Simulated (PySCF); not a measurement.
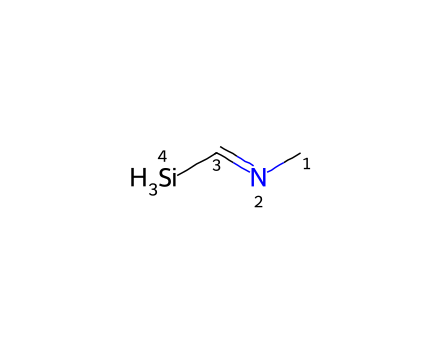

A structural formula, with wedges where it has stereocentres; small numbers name the atoms. The configuration is that of a computed structure (PBE0-D3(BJ)/def2-SVP).

Q: Assign CIP descriptors.

A: N2=C3: E.

The PBE0-D3(BJ)/def2-SVP geometry optimisation behind this (11 atoms in its input) took 17 s of wall time on one thread of Arm Neoverse V1, with a peak memory of 0.42 GiB. The host was shared with other jobs, which can slow a run.
